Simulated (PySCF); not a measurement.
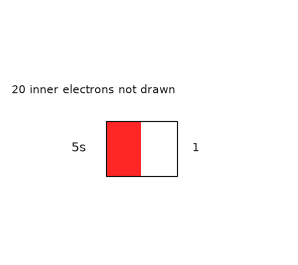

*The outer shells of the nominal configuration: a box for each of the 2l + 1 orbitals, shaded by the share of the shell that is filled, with the electron count at the right.*

# Sc: atomic calculation

Sc, configuration 1s2 2s2 2p6 3s2 3p6 4s2 5s1, multiplicity 2. Level asked for: unrestricted CCSD(T), x2c-TZVPPall plus 1 even-tempered diffuse shell per l, spin-free X2C-1e, Gaussian nucleus (PySCF).

What the run reported:

| quantity | value |
| --- | --- |
| outcome | not converged |
| CCSD correlation | −0.039610 hartree |
| T1 diagnostic | 0.024 |
| hardware | 1 CPU thread, shared host |
| CPU time | 80 s (integrals apart) |

Diagnosis:

The run did not meet its convergence test, so its last values are not results. This is not the ground configuration of the species.

The input:
```python
from pyscf import gto, scf, dft, mp, cc
import basis_set_exchange as bse
mol = gto.M(atom="Sc 0 0 0", charge=0, spin=1, symmetry="D2h",
            basis=gto.basis.parse(bse.get_basis("x2c-TZVPPall", elements=["Sc"], fmt="nwchem", augment_diffuse=1)),
            nucmod="G")
mf = scf.UHF(mol).sfx2c1e()
mf.irrep_nelec = {'Ag': (5, 4), 'B1u': (2, 2), 'B2u': (2, 2), 'B3u': (2, 2)}
mf.kernel()
mycc = cc.CCSD(mf, frozen=9).run()
mycc.ccsd_t()
```

The script is an equivalent of what the driver set up; the driver started from orbitals of its own, so the log can be shorter than this script's would be, and it computed the properties (radii, ⟨L²⟩, response) afterwards. It held the occupations shell by shell, which the script's counts by irreducible representation don't always enforce.

Log (extracts):
```
CC2 = 0
CCSD nocc = (np.int64(2), np.int64(1)), nmo = (71, 71)
frozen orbitals [[0, 1, 2, 3, 4, 5, 6, 7, 8], [0, 1, 2, 3, 4, 5, 6, 7, 8]]
max_cycle = 100
direct = 0
conv_tol = 1e-08
conv_tol_normt = 1e-06
diis_space = 8
diis_start_cycle = 0
Init t2, MP2 energy = -0.02972067534347
Init E_corr(UCCSD) = -0.0297206753782595
cycle = 1  E_corr(UCCSD) = -0.0354829439261473  dE = -0.00576226855  norm(t1,t2) = 0.0677403
cycle = 2  E_corr(UCCSD) = -0.0380928213816209  dE = -0.00260987746  norm(t1,t2) = 0.0370267
cycle = 3  E_corr(UCCSD) = -0.040424671596348  dE = -0.00233185021  norm(t1,t2) = 0.0240946
cycle = 4  E_corr(UCCSD) = -0.0404477657205815  dE = -2.30941242e-05  norm(t1,t2) = 0.0184896
cycle = 5  E_corr(UCCSD) = -0.0405738696172037  dE = -0.000126103897  norm(t1,t2) = 0.0183975
cycle = 6  E_corr(UCCSD) = -0.040035607310277  dE = 0.000538262307  norm(t1,t2) = 0.0195901
cycle = 7  E_corr(UCCSD) = -0.0399907795877299  dE = 4.48277225e-05  norm(t1,t2) = 0.0214407
cycle = 8  E_corr(UCCSD) = -0.03975769178398  dE = 0.000233087804  norm(t1,t2) = 0.0191222
cycle = 9  E_corr(UCCSD) = -0.0395605362885621  dE = 0.000197155495  norm(t1,t2) = 0.00856232
cycle = 10  E_corr(UCCSD) = -0.0395876658347577  dE = -2.71295462e-05  norm(t1,t2) = 0.00662682
cycle = 11  E_corr(UCCSD) = -0.0395009804289432  dE = 8.66854058e-05  norm(t1,t2) = 0.0103574
cycle = 12  E_corr(UCCSD) = -0.039570796046398  dE = -6.98156175e-05  norm(t1,t2) = 0.00426198
cycle = 13  E_corr(UCCSD) = -0.0396312791424727  dE = -6.04830961e-05  norm(t1,t2) = 0.00249233
cycle = 14  E_corr(UCCSD) = -0.0396302677152905  dE = 1.01142718e-06  norm(t1,t2) = 0.00158782
cycle = 15  E_corr(UCCSD) = -0.0396224729426013  dE = 7.79477269e-06  norm(t1,t2) = 0.00214121
cycle = 16  E_corr(UCCSD) = -0.039620731328631  dE = 1.74161397e-06  norm(t1,t2) = 0.00200277
cycle = 17  E_corr(UCCSD) = -0.0396167070139619  dE = 4.02431467e-06  norm(t1,t2) = 0.00370655
cycle = 18  E_corr(UCCSD) = -0.0396161184023923  dE = 5.8861157e-07  norm(t1,t2) = 0.000732538
cycle = 19  E_corr(UCCSD) = -0.0396226908214852  dE = -6.57241909e-06  norm(t1,t2) = 0.00059336
cycle = 20  E_corr(UCCSD) = -0.0396222048080562  dE = 4.86013429e-07  norm(t1,t2) = 0.000744829
cycle = 21  E_corr(UCCSD) = -0.0396232817247482  dE = -1.07691669e-06  norm(t1,t2) = 0.000698235
cycle = 22  E_corr(UCCSD) = -0.0396212475432025  dE = 2.03418155e-06  norm(t1,t2) = 0.000376058
cycle = 23  E_corr(UCCSD) = -0.0396211844005596  dE = 6.31426429e-08  norm(t1,t2) = 0.000441274
cycle = 24  E_corr(UCCSD) = -0.0396216506850311  dE = -4.66284472e-07  norm(t1,t2) = 0.000423062
cycle = 25  E_corr(UCCSD) = -0.039621154188153  dE = 4.96496878e-07  norm(t1,t2) = 0.000486532
cycle = 26  E_corr(UCCSD) = -0.0396212203458532  dE = -6.61577002e-08  norm(t1,t2) = 0.000428532
cycle = 27  E_corr(UCCSD) = -0.0396212634768321  dE = -4.31309789e-08  norm(t1,t2) = 0.000432016
cycle = 28  E_corr(UCCSD) = -0.0396203840565662  dE = 8.79420266e-07  norm(t1,t2) = 0.000437905
cycle = 29  E_corr(UCCSD) = -0.0396199159861821  dE = 4.68070384e-07  norm(t1,t2) = 0.000437202
cycle = 30  E_corr(UCCSD) = -0.0396170838257972  dE = 2.83216038e-06  norm(t1,t2) = 0.000695155
cycle = 31  E_corr(UCCSD) = -0.0396133135880774  dE = 3.77023772e-06  norm(t1,t2) = 0.000296007
cycle = 32  E_corr(UCCSD) = -0.0396151793697897  dE = -1.86578171e-06  norm(t1,t2) = 0.000238918
cycle = 33  E_corr(UCCSD) = -0.0396146403610558  dE = 5.39008734e-07  norm(t1,t2) = 0.000480794
cycle = 34  E_corr(UCCSD) = -0.0396157389323142  dE = -1.09857126e-06  norm(t1,t2) = 0.000431871
cycle = 35  E_corr(UCCSD) = -0.0396150802107485  dE = 6.58721566e-07  norm(t1,t2) = 0.000345507
cycle = 36  E_corr(UCCSD) = -0.0396109847254495  dE = 4.0954853e-06  norm(t1,t2) = 0.000544833
cycle = 37  E_corr(UCCSD) = -0.0396132081695068  dE = -2.22344406e-06  norm(t1,t2) = 0.00015447
cycle = 38  E_corr(UCCSD) = -0.0396135798880604  dE = -3.71718554e-07  norm(t1,t2) = 0.000154887
cycle = 39  E_corr(UCCSD) = -0.039613803646401  dE = -2.23758341e-07  norm(t1,t2) = 0.000181016
cycle = 40  E_corr(UCCSD) = -0.0396142431920095  dE = -4.39545608e-07  norm(t1,t2) = 0.000176704
cycle = 41  E_corr(UCCSD) = -0.0396115002610712  dE = 2.74293094e-06  norm(t1,t2) = 0.000153944
cycle = 42  E_corr(UCCSD) = -0.0396106204771202  dE = 8.79783951e-07  norm(t1,t2) = 0.000147964
cycle = 43  E_corr(UCCSD) = -0.039611397604325  dE = -7.77127205e-07  norm(t1,t2) = 0.000193928
cycle = 44  E_corr(UCCSD) = -0.0396106442366452  dE = 7.5336768e-07  norm(t1,t2) = 0.000189306
cycle = 45  E_corr(UCCSD) = -0.0396107696640656  dE = -1.2542742e-07  norm(t1,t2) = 0.000140154
cycle = 46  E_corr(UCCSD) = -0.0396105945404816  dE = 1.75123584e-07  norm(t1,t2) = 0.00015621
cycle = 47  E_corr(UCCSD) = -0.0396097426091572  dE = 8.51931324e-07  norm(t1,t2) = 0.00031847
cycle = 48  E_corr(UCCSD) = -0.0396105454589618  dE = -8.02849805e-07  norm(t1,t2) = 0.000159565
cycle = 49  E_corr(UCCSD) = -0.0396096838240686  dE = 8.61634893e-07  norm(t1,t2) = 0.000214309
cycle = 50  E_corr(UCCSD) = -0.0396104287911909  dE = -7.44967122e-07  norm(t1,t2) = 0.00024046
cycle = 51  E_corr(UCCSD) = -0.0396104767646149  dE = -4.7973424e-08  norm(t1,t2) = 0.000196187
cycle = 52  E_corr(UCCSD) = -0.0396105768848411  dE = -1.00120226e-07  norm(t1,t2) = 0.000211834
cycle = 53  E_corr(UCCSD) = -0.0396105192672958  dE = 5.76175452e-08  norm(t1,t2) = 0.000261649
cycle = 54  E_corr(UCCSD) = -0.0396109103504115  dE = -3.91083116e-07  norm(t1,t2) = 0.000351475
cycle = 55  E_corr(UCCSD) = -0.0396108649282251  dE = 4.54221865e-08  norm(t1,t2) = 0.000473739
cycle = 56  E_corr(UCCSD) = -0.0396114982241224  dE = -6.33295897e-07  norm(t1,t2) = 0.000471721
cycle = 57  E_corr(UCCSD) = -0.0396119055286473  dE = -4.07304525e-07  norm(t1,t2) = 0.00049798
cycle = 58  E_corr(UCCSD) = -0.0396127185460564  dE = -8.13017409e-07  norm(t1,t2) = 0.000338303
cycle = 59  E_corr(UCCSD) = -0.0396124724311121  dE = 2.46114944e-07  norm(t1,t2) = 0.000404027
cycle = 60  E_corr(UCCSD) = -0.0396121926560533  dE = 2.79775059e-07  norm(t1,t2) = 0.00065663
cycle = 61  E_corr(UCCSD) = -0.0396118006462925  dE = 3.92009761e-07  norm(t1,t2) = 0.000490277
cycle = 62  E_corr(UCCSD) = -0.0396121018876798  dE = -3.01241387e-07  norm(t1,t2) = 0.000525049
cycle = 63  E_corr(UCCSD) = -0.0396129554972048  dE = -8.53609525e-07  norm(t1,t2) = 0.000488071
cycle = 64  E_corr(UCCSD) = -0.0396129691527517  dE = -1.36555469e-08  norm(t1,t2) = 0.000429981
cycle = 65  E_corr(UCCSD) = -0.0396135740009242  dE = -6.04848173e-07  norm(t1,t2) = 0.000415867
cycle = 66  E_corr(UCCSD) = -0.0396137398674517  dE = -1.65866527e-07  norm(t1,t2) = 0.000480515
cycle = 67  E_corr(UCCSD) = -0.0396120497393744  dE = 1.69012808e-06  norm(t1,t2) = 0.000327708
cycle = 68  E_corr(UCCSD) = -0.0396089288809537  dE = 3.12085842e-06  norm(t1,t2) = 0.000298258
cycle = 69  E_corr(UCCSD) = -0.0396089503837445  dE = -2.15027908e-08  norm(t1,t2) = 0.000268159
cycle = 70  E_corr(UCCSD) = -0.0396099353001151  dE = -9.84916371e-07  norm(t1,t2) = 0.000238435
cycle = 71  E_corr(UCCSD) = -0.0396099806831939  dE = -4.53830787e-08  norm(t1,t2) = 0.000523265
cycle = 72  E_corr(UCCSD) = -0.0396089953395787  dE = 9.85343615e-07  norm(t1,t2) = 0.000292351
cycle = 73  E_corr(UCCSD) = -0.0396092748479355  dE = -2.79508357e-07  norm(t1,t2) = 0.000389099
cycle = 74  E_corr(UCCSD) = -0.0396091389752442  dE = 1.35872691e-07  norm(t1,t2) = 0.000427333
cycle = 75  E_corr(UCCSD) = -0.0396104590885076  dE = -1.32011326e-06  norm(t1,t2) = 0.000462508
cycle = 76  E_corr(UCCSD) = -0.039610328252153  dE = 1.30836355e-07  norm(t1,t2) = 0.000366626
cycle = 77  E_corr(UCCSD) = -0.0396107276391965  dE = -3.99387044e-07  norm(t1,t2) = 0.00071249
cycle = 78  E_corr(UCCSD) = -0.0396099166178921  dE = 8.11021304e-07  norm(t1,t2) = 0.000664228
cycle = 79  E_corr(UCCSD) = -0.0396077292706589  dE = 2.18734723e-06  norm(t1,t2) = 0.000544221
cycle = 80  E_corr(UCCSD) = -0.039607195168395  dE = 5.34102264e-07  norm(t1,t2) = 0.000263452
cycle = 81  E_corr(UCCSD) = -0.0396072249222659  dE = -2.97538709e-08  norm(t1,t2) = 0.000558646
cycle = 82  E_corr(UCCSD) = -0.0396073934484587  dE = -1.68526193e-07  norm(t1,t2) = 0.000185322
cycle = 83  E_corr(UCCSD) = -0.0396082194430075  dE = -8.25994549e-07  norm(t1,t2) = 0.000175252
cycle = 84  E_corr(UCCSD) = -0.0396081536555762  dE = 6.57874313e-08  norm(t1,t2) = 0.000261443
cycle = 85  E_corr(UCCSD) = -0.0396078642315208  dE = 2.89424055e-07  norm(t1,t2) = 0.000142084
cycle = 86  E_corr(UCCSD) = -0.0396079635281347  dE = -9.9296614e-08  norm(t1,t2) = 0.000185953
cycle = 87  E_corr(UCCSD) = -0.0396075559735867  dE = 4.07554548e-07  norm(t1,t2) = 0.000219084
cycle = 88  E_corr(UCCSD) = -0.0396084019335409  dE = -8.45959954e-07  norm(t1,t2) = 0.000270283
cycle = 89  E_corr(UCCSD) = -0.0396086370037957  dE = -2.35070255e-07  norm(t1,t2) = 0.000157988
cycle = 90  E_corr(UCCSD) = -0.0396084303668719  dE = 2.06636924e-07  norm(t1,t2) = 0.000139424
cycle = 91  E_corr(UCCSD) = -0.039608978787303  dE = -5
```

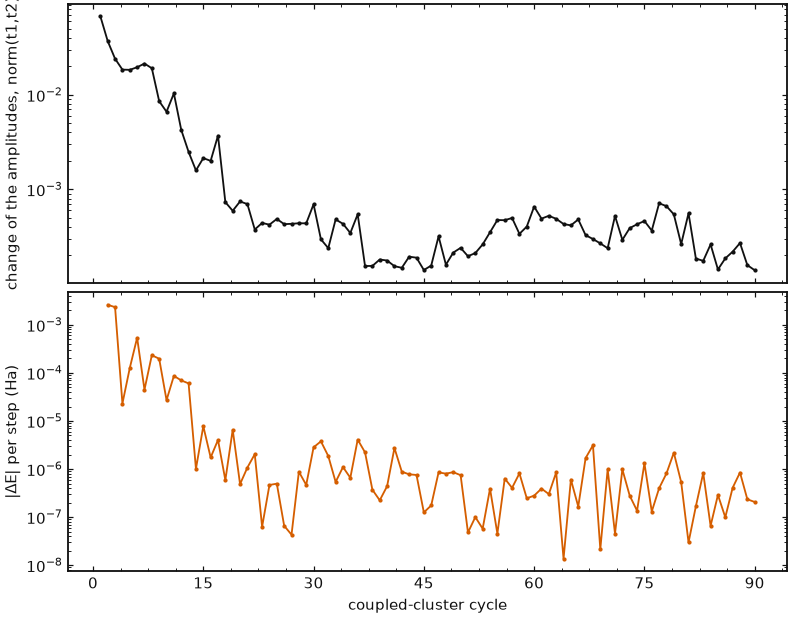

*Convergence: change of the amplitudes, norm(t1,t2) and change of the energy from step to step (the smallest changes aren't drawn) against the coupled-cluster cycle.*

The residual stalls around 4 × 10⁻⁴ from about step 19 on. It goes from 0.068 to 0.00014 in 90 steps.
